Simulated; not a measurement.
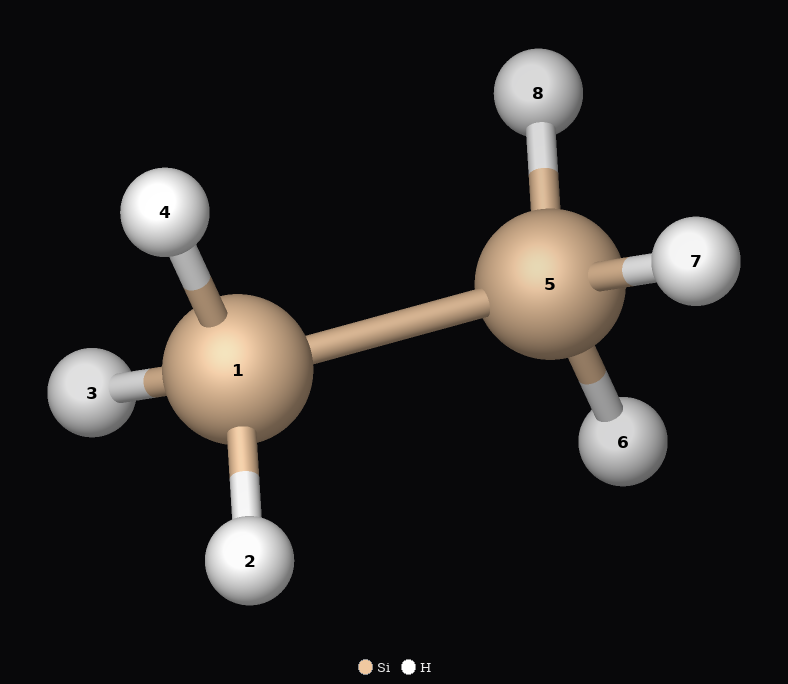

Computed geometry: PBE0-D4/def2-TZVP optimisation.

What are the angles H2–Si1–Si5, H2–Si1–H3?

```csv
angle,degrees
H2–Si1–Si5,110.3
H2–Si1–H3,108.7
```

Timing: a run of the PBE0-D4/def2-TZVP relaxation behind this (8 atoms in its input) took 3.7 s of wall time on 4 threads of Arm Neoverse V1. The host was shared, so the time is rough. The program was a development build.
